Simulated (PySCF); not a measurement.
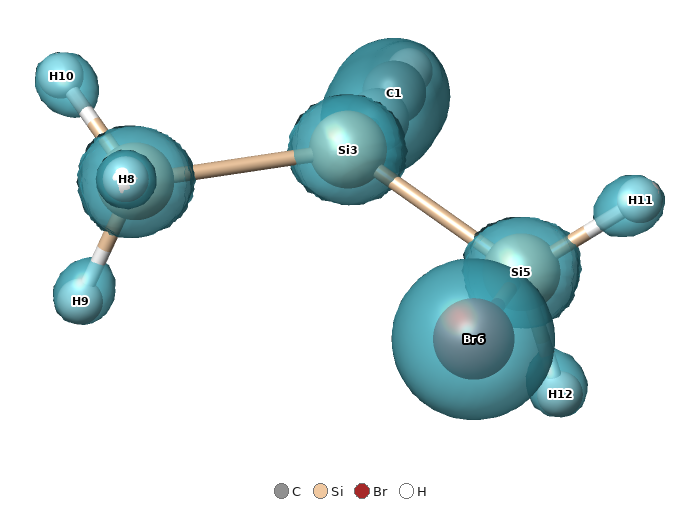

C2H6BrSi3 (SMILES C#C[Si]([SiH3])[SiH2]Br) (doublet). Isosurface of the total electron density at 1 e/Å³ (cyan), seen at an oblique angle.

Geometry: GFN2-xTB.

Theory: UKS B3LYP, def2-TZVP-core on Br, pcH-1 on C H Si, non-relativistic, mean-field spin-orbit, GIAO (PySCF).

The calculation's input:

```
{"job": {"kind": "epr", "basis": "pcH-1"}, "charge": 0, "multiplicity": 2}
C     -1.951956     2.041754     1.139340
C     -1.194904     1.311590     0.547273
Si    -0.009198     0.300575    -0.443171
Si     2.214705     0.606670     0.115809
Si    -1.136949    -1.690091    -0.706357
Br     0.405989    -3.084595    -1.611859
H     -2.618080     2.658612     1.671866
H      3.022824    -0.059294    -0.906247
H      2.600691     0.082575     1.430869
H      2.493051     2.045634     0.105994
H     -2.171881    -1.675699    -1.742896
H     -1.653095    -2.538417     0.373352
```

Launched as:

```sh
OMP_NUM_THREADS=1 python probes_run.py task.json out
```

Q: What does this surface tell about the bonding?

A: At this value the surface falls into ten separate pieces. It bridges the sampled C–C (1.21 Å) contacts, where the density stays above the isovalue. It is pinched off along the sampled C–Si (1.85 Å), Si–Br (2.27 Å) and Si–Si (2.30 Å) contacts. On the grid the lowest density along these lines, outside the cores, is 2.8 e/Å³ (C–C, 1.21 Å), 0.76 e/Å³ (C–Si, 1.85 Å), 0.54 e/Å³ (Si–Br, 2.27 Å) and 0.66 e/Å³ (Si–Si, 2.30 Å).

Cost: the PySCF run behind this (12 atoms in its input) took 3.8 min of wall time on one thread of Arm Neoverse V2, with a peak memory of 1.4 GiB. The host was shared with other jobs, which can slow a run.
